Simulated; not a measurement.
Single-point calculation of CaPd₅

- system: CaPd₅ (6 atoms in the cell)
- method: DFT, PBEsol, plane waves, PAW, no spin polarisation

The structure was built on a prototype by a generator; it need not be a known phase. Figures and captions count atoms from 1; the log counts them from 0 in places.

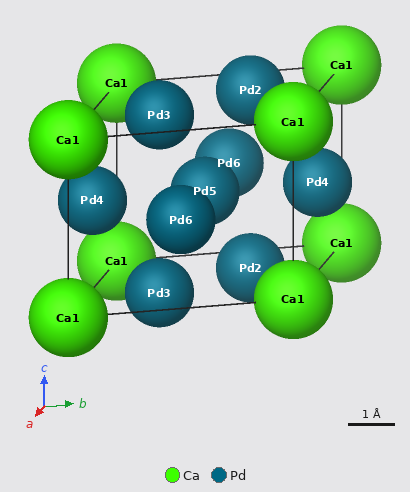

Figure 1. The structure (spheres-only view of the cell of the calculation, seen slightly off an axis; atoms are numbered from 1 in the order of the input).

The input
```yaml
crystal:
  lattice:
    - [5.248633021092, 2.886734038681e-11, 0.0]
    - [-2.624316510571, 4.545449531393, 0.0]
    - [0.0, 0.0, 4.0619855554]
  atoms:
    - { symbol: Ca, position: [0.0, 0.0, 0.0] }
    - { symbol: Pd, position: [0.3333333333333, 0.6666666666667, 0.0] }
    - { symbol: Pd, position: [0.6666666666667, 0.3333333333333, 0.0] }
    - { symbol: Pd, position: [0.5, 0.0, 0.5] }
    - { symbol: Pd, position: [0.5, 0.5, 0.5] }
    - { symbol: Pd, position: [0.0, 0.5, 0.5] }
basis:
  ecutwfc: 420
  ecutrho_ratio: 4
kpoints:
  mp_grid: { grid: [6, 6, 8] }
hamiltonian:
  xc: pbesol
scf:
  occupations: { method: gaussian, width: 0.05 }
  eigensolver: { kind: davidson }
output:
  forces: true
  stress: true
  write_density: true
  write_potential: true
  elf: true
  volumetric_format: npy
```

Run on 8 threads of AMD EPYC (Zen 3), 189 GiB of memory available, shared host.

Run as:
```bash
dft run input.yaml --threads 8 --pin off --max-ram 15360MiB --backend cpu --events-out ev --progress --plain --runs-dir out
```

Output
```
Engine: dft, x86_64-unknown-linux-gnu
Pseudopotentials: kind: paw
Pseudopotential: Ca, paw, valence charge 10, recommended cutoff 420 eV (normal), Ca.paw
Pseudopotential: Pd, paw, valence charge 18, recommended cutoff 420 eV (normal), Pd.paw
Functional definition: PBEsol
  exchange = pbesol_x
  correlation = pbesol_c
Crystal: 6 atoms, lattice volume = 96.908 Å³
Basis set: ecut = 420 eV, 1879 PW (Γ), exchange–correlation on 72×72×60 points (8 copies of the dense FFT grid, shifted against one another)
Bands: 60, of which v1, the nominal top of the filled ones, is band 50 counted from 1 (49 counted from 0)
Symmetry: 24 space group operations
Space group: P6/mmm (ITA 191), of the structure as read, at distance tolerance 4.6e-5 Å
k-points: 35 of 288
Non-local potential: Ca, projectors of the file, l = 0: 3, l = 1: 2, l = 2: 2
Non-local potential: Pd, projectors of the file, l = 0: 2, l = 1: 2, l = 2: 2, l = 3: 1
PAW form: soft (Blöchl's): semilocal exchange-correlation on the pseudo side does not see the compensation charge
PAW frozen core: Ca, regenerated for the run's functional, and the local potential with it (the file was generated under x = pbe(κ = 0.804, μ = 0.2195149727645171), c = pbe(β = 0.06672455060314922))
PAW frozen core: Pd, regenerated for the run's functional, and the local potential with it (the file was generated under x = pbe(κ = 0.804, μ = 0.2195149727645171), c = pbe(β = 0.06672455060314922))
PAW one-centre angular grid: Ca, 110 points (default); XC on 64 Gauss nodes
PAW one-centre angular grid: Pd, 590 points (default); XC on 64 Gauss nodes
Initial density: superposition of atomic densities (neutral atoms: chi_scale 0, normalization atom), corrected by the library's trained network
Initial wavefunctions: pseudopotential atomic-orbital guess
Functional: x = pbesol(κ = 0.804, μ = 0.12345679012345678), c = pbesol(β = 0.046)
SCF iter   1: F=—  HF=-36328.433348 eV  |F-HF|=—  |Δ(HF+E_count)|=         —  Δρ=8.89e-3  dr2=5.71e-2  ethr=1.77e-3  ⟨swp⟩=10.7  Hψ=9376  notcnv=0
preconditioner: auto → LDOS  [metal: Δε(μ)=0.018 eV  Ē_g=8.715 eV  σ=0.050 eV  W_gap=0.20  n_scr=26 (ndim 8)  ℏωp=28.7 eV  f_vac=0.014  D(μ)=4.46/eV (n_scr^D=44)  β→1.0]
SCF iter   2: F=—  HF=-36328.444690 eV  |F-HF|=—  |Δ(HF+E_count)|=   1.13e-2  Δρ=1.04e-2  dr2=9.97e-2  ethr=5.71e-5  ⟨swp⟩=4.4  Hψ=6326  notcnv=0  defer=6
iter 3 solved again at ethr=2.23e-6 eV; its pass at ethr=5.71e-5 eV (dr2=2.23e-3 eV) is discarded
SCF iter   3: F=—  HF=-36328.420418 eV  |F-HF|=—  |Δ(HF+E_count)|=   2.43e-2  Δρ=1.58e-3  dr2=2.23e-3  ethr=2.23e-6  ⟨swp⟩=2.1  Hψ=9276  notcnv=0
SCF iter   4: F=—  HF=-36328.419843 eV  |F-HF|=—  |Δ(HF+E_count)|=   5.75e-4  Δρ=1.63e-4  dr2=1.33e-5  ethr=2.23e-6  ⟨swp⟩=3.0  Hψ=4549  notcnv=0
SCF iter   5: F=—  HF=-36328.419842 eV  |F-HF|=—  |Δ(HF+E_count)|=   5.09e-7  Δρ=3.03e-5  dr2=2.64e-7  ethr=1.33e-8  ⟨swp⟩=4.0  Hψ=5654  notcnv=0
SCF iter   6: F=—  HF=-36328.419842 eV  |F-HF|=—  |Δ(HF+E_count)|=  7.42e-10  Δρ=1.02e-5  dr2=1.09e-7  ethr=2.64e-10  ⟨swp⟩=3.1  Hψ=5048  notcnv=0
SCF iter   7: F=-36328.419842 eV  HF=-36328.419842 eV  |F-HF|=4.55e-9  |Δ(HF+E_count)|=   1.36e-8  Δρ=2.38e-6  dr2=5.30e-9  ethr=1.09e-10  ⟨swp⟩=2.5  Hψ=3878  notcnv=0
SCF 1 converged in 7 iterations: F = -36328.419842 eV  dr2 = 5.30e-9
  Residual-converged pass: ⟨swp⟩=6.0  Hψ=8439  notcnv=0  max |occ|·‖R‖ = 9.9e-9 eV (tolerance 1.0e-8 eV)  dr2=4.08e-9  dr2_onsite=2.83e-10  max |Δocc| = 3.8e-10
  greatest PAW one-centre occupation: 0.999 electrons in one spin orbital (limit 2), on the Pd atom at site 2 (counted from 0), in its partial waves of l = 0
SCF converged after 7 iterations
Free energy (F): -36328.419842 eV
Harris-Foulkes:  -36328.419842 eV  (|F-HF|=4.55e-9)
Internal energy: -36328.414915 eV  (E = F + TS)
E sigma→0 (E₀):  -36328.417379 eV
Entropy (-TS):   -0.004927 eV (-0.821 meV/atom)
Fermi energy:    17.432004 eV
--- Per-component energies (eV) ---
  E_band       = -962.824847
  E_kinetic    = 2865.567622
  E_local      = -11898.858151  (includes V_loc(G=0)·N_el)
  E_nonlocal   = 1158.793879
  E_hartree    = 4932.407274
  E_xc         = -981.744169
  E_vxc        = -1236.142941  (∫ρ·V_xc dr)
  E_paw        = -19262.805756  (= ΣΔE_a)
  E_vpaw       = -1716.998948  (= ΣTr[D̂ρ^β])
  E_aug_tail   = 0.001004  (compensation charges beyond the density's cutoff)
  E_ewald      = -13143.408033
  E_core_change = 1.631415  (= ΣΔE_core)
  E_smearing   = -0.004927  (= −TS)
  E_closure    = 0.000000  (closes the sum)
  Σ components = -36328.419842   (vs F -36328.419842, Δ=0.00e0)
--- Forces (eV/Å), atoms counted from 1 ---
  atom   1  Ca     0.00000000     0.00000000     0.00000000
  atom   2  Pd     0.00000000     0.00000000     0.00000000
  atom   3  Pd    -0.00000000    -0.00000000     0.00000000
  atom   4  Pd    -0.00000000    -0.00000000     0.00000000
  atom   5  Pd     0.00000000    -0.00000000     0.00000000
  atom   6  Pd     0.00000000     0.00000000     0.00000000
  max |Σ_I F_I| component: 9.25e-18 eV/Å
--- Stress (GPa, compression-positive) ---
       10.505303       0.000000       0.000000
        0.000000      10.505303       0.000000
        0.000000       0.000000      27.608534
  P = ⅓ Tr σ = 16.2064 GPa (162.064 kbar)
--- Band table (eV; the first three rows and the last of 35) ---
  k-point 0: bands = ["-66.9457", "-66.8688", "-66.8688", "-66.7552", "-66.7378", "-33.1134", "-33.0824", "-32.7796", "-32.7796", "-32.7378", "-32.6767", "-32.6767", "-32.4637", "-32.4637", "-32.4620", "-32.4620", "-32.3549", "-32.3538", "-32.3538", "-32.3535", "-22.5674", "-3.6949", "-3.6949", "-3.6884", "9.8749", "11.3176", "12.3348", "12.3348", "12.7313", "12.7313", "12.7657", "13.2823", "13.2823", "13.2875", "13.9498", "14.2293", "14.2293", "14.7023", "14.7023", "15.2596", "15.2596", "15.6647", "15.9235", "16.0070", "16.0070", "16.5486", "16.5486", "17.7459", "18.0734", "18.0734", "19.6808", "20.2332", "20.3841", "20.3841", "20.6158", "20.6158", "21.0691", "22.6322", "22.6322", "25.5021"]
  k-point 1: bands = ["-66.9425", "-66.8688", "-66.8688", "-66.7552", "-66.7410", "-33.1237", "-33.0854", "-32.7733", "-32.7733", "-32.7091", "-32.7091", "-32.6951", "-32.4616", "-32.4616", "-32.4308", "-32.4308", "-32.3834", "-32.3609", "-32.3609", "-32.3549", "-22.5669", "-3.6975", "-3.6945", "-3.6945", "10.0369", "11.4511", "12.2692", "12.4495", "12.4495", "12.7343", "12.7343", "13.0523", "13.0523", "13.3296", "14.4130", "14.4130", "14.5171", "14.5171", "14.5898", "15.4932", "15.6362", "15.6362", "15.9086", "16.0244", "16.0244", "16.5957", "16.5957", "17.6559", "17.6559", "17.7462", "19.2706", "19.6732", "20.2713", "20.2713", "20.5386", "20.5386", "21.4650", "22.9915", "22.9915", "25.5163"]
  k-point 2: bands = ["-66.9344", "-66.8687", "-66.8687", "-66.7551", "-66.7493", "-33.1996", "-33.0053", "-32.7660", "-32.7660", "-32.7570", "-32.7570", "-32.6159", "-32.4681", "-32.4601", "-32.4601", "-32.3795", "-32.3795", "-32.3725", "-32.3725", "-32.3549", "-22.5657", "-3.7194", "-3.6935", "-3.6935", "10.4714", "11.6319", "11.8524", "12.4495", "12.4495", "12.7562", "12.7562", "13.1084", "13.1084", "13.4306", "14.1163", "14.1163", "14.7924", "14.7924", "15.0583", "15.6156", "15.8729", "16.0590", "16.0590", "16.1903", "16.1903", "16.7500", "16.7500", "16.8748", "16.8748", "17.6071", "17.7467", "19.6341", "19.9375", "19.9375", "20.2510", "20.2510", "22.0193", "23.8904", "23.8904", "25.5786"]
  k-point 34: bands = ["-66.8952", "-66.8952", "-66.8687", "-66.7587", "-66.7587", "-33.0545", "-33.0545", "-32.8271", "-32.7830", "-32.7830", "-32.6579", "-32.5694", "-32.5694", "-32.5303", "-32.4283", "-32.4283", "-32.4060", "-32.3574", "-32.3574", "-32.3149", "-22.5634", "-3.7463", "-3.6925", "-3.6925", "12.1806", "12.1806", "12.5464", "12.7095", "12.7095", "12.7416", "13.0002", "13.4142", "13.4142", "13.7082", "13.7082", "14.3239", "14.3239", "14.7713", "14.7713", "15.0670", "15.1016", "15.3049", "15.7815", "16.1509", "16.1509", "16.1659", "16.2243", "16.2243", "16.3831", "17.3893", "17.3893", "18.6757", "18.6757", "19.2984", "19.9640", "22.3817", "22.3817", "22.6184", "22.6184", "23.2854"]
```

File rho_z.tsv
```
# z_ang	rho[e/angstrom^3]
# format = dft-planar-average/11
# lattice	5.248633021	0.000000000	0.000000000
# lattice	-2.624316511	4.545449531	0.000000000
# lattice	0.000000000	0.000000000	4.061985555
# sites	6
# site	20	0.000000000	0.000000000	0.000000000
# site	46	-0.000000000	3.030299688	0.000000000
# site	46	2.624316511	1.515149844	0.000000000
# site	46	2.624316511	0.000000000	2.030992778
# site	46	1.312158255	2.272724766	2.030992778
# site	46	-1.312158255	2.272724766	2.030992778
0.000000	1.797292e0
0.135400	1.707939e0
0.270799	1.462606e0
0.406199	1.122318e0
0.541598	7.725981e-1
0.676998	5.005307e-1
0.812397	3.468316e-1
0.947797	2.907819e-1
1.083196	3.011451e-1
1.218596	3.810285e-1
1.353995	5.739599e-1
1.489395	9.117251e-1
1.624794	1.343785e0
1.760194	1.754962e0
1.895593	2.039695e0
2.030993	2.139964e0
2.166392	2.039695e0
2.301792	1.754962e0
2.437191	1.343785e0
2.572591	9.117251e-1
2.707990	5.739599e-1
2.843390	3.810285e-1
2.978789	3.011451e-1
3.114189	2.907819e-1
3.249588	3.468316e-1
3.384988	5.005307e-1
3.520387	7.725981e-1
3.655787	1.122318e0
3.791187	1.462606e0
3.926586	1.707939e0
```

File v_z.tsv
```
# z_ang	v_es[eV]	v_tot[eV]
# format = dft-planar-average/11
# xc	pbesol
# density_cutoff_ev	1680
# datasets	Ca=:simpson_from_first_knot:soft:shift=-396807	Pd=:simpson_from_first_knot:soft:shift=-946360
# lattice	5.248633021	0.000000000	0.000000000
# lattice	-2.624316511	4.545449531	0.000000000
# lattice	0.000000000	0.000000000	4.061985555
# sites	6
# site	20	0.000000000	0.000000000	0.000000000
# site	46	-0.000000000	3.030299688	0.000000000
# site	46	2.624316511	1.515149844	0.000000000
# site	46	2.624316511	0.000000000	2.030992778
# site	46	1.312158255	2.272724766	2.030992778
# site	46	-1.312158255	2.272724766	2.030992778
0.000000	2.485428e0	-1.142726e1
0.135400	3.094630e0	-1.067401e1
0.270799	4.783726e0	-8.571381e0
0.406199	7.201318e0	-5.531145e0
0.541598	9.941915e0	-2.048637e0
0.676998	1.263313e1	1.389673e0
0.812397	1.486864e1	4.253964e0
0.947797	1.617164e1	5.917397e0
1.083196	1.621366e1	5.904802e0
1.218596	1.493144e1	4.163948e0
1.353995	1.266759e1	1.177924e0
1.489395	9.991953e0	-2.317603e0
1.624794	7.290774e0	-5.772868e0
1.760194	4.860285e0	-8.797795e0
1.895593	3.105438e0	-1.093416e1
2.030993	2.458097e0	-1.171095e1
2.166392	3.105438e0	-1.093416e1
2.301792	4.860285e0	-8.797795e0
2.437191	7.290774e0	-5.772868e0
2.572591	9.991953e0	-2.317603e0
2.707990	1.266759e1	1.177924e0
2.843390	1.493144e1	4.163948e0
2.978789	1.621366e1	5.904802e0
3.114189	1.617164e1	5.917397e0
3.249588	1.486864e1	4.253964e0
3.384988	1.263313e1	1.389673e0
3.520387	9.941915e0	-2.048637e0
3.655787	7.201318e0	-5.531145e0
3.791187	4.783726e0	-8.571381e0
3.926586	3.094630e0	-1.067401e1
```

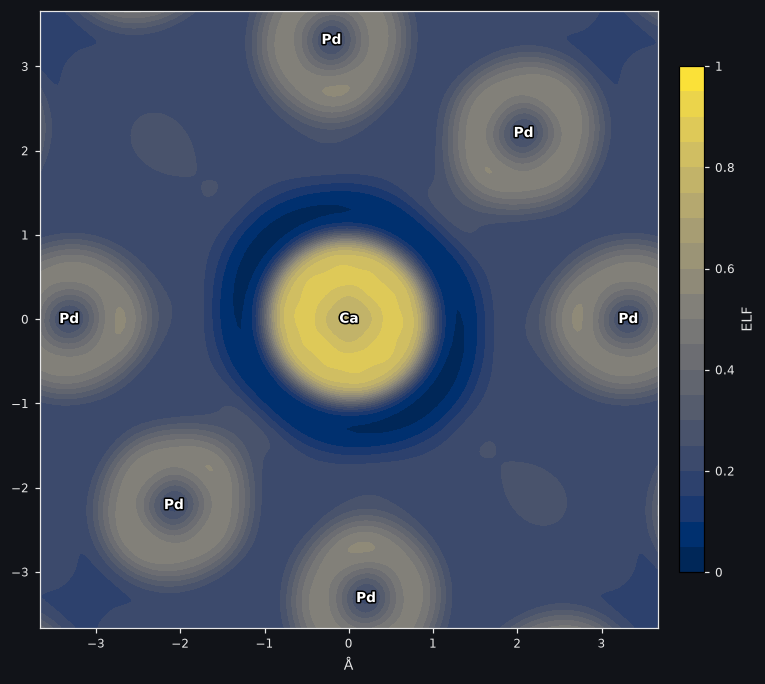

Figure 2. ELF on the (111) plane of the conventional cell. Pd–Pd (2.53 Å): the ELF is about 0.20 at the midpoint; no shared electron pair. Ca–Pd (3.03 Å): the ELF is about 0.15 at the midpoint; no localised pair between them. Ca–Pd (3.32 Å): the ELF is about 0.15 at the midpoint (no shared electron pair). The strong features right at Ca and Pd lie inside the PAW spheres (semicore, d or f shells) and say nothing about bonding. The fields are those of the smooth PAW valence density.

Key numbers

| quantity | value |
| --- | --- |
| outcome | converged |
| space group (tolerance 0.01 Å) | P6/mmm (191) |
| electrons treated | 100 |
| free energy | −36328.4198 eV |
| Fermi energy | 17.432 eV |
| pressure | 16.21 GPa |
| largest force (length of the vector) | under 0.001 eV/Å |
| wall time | 5.6 s (CPU time 36 s) |
| peak memory | 0.63 GiB |

Remarks

Settings chosen away from the usual ones: scf.eigensolver.kind = "davidson".
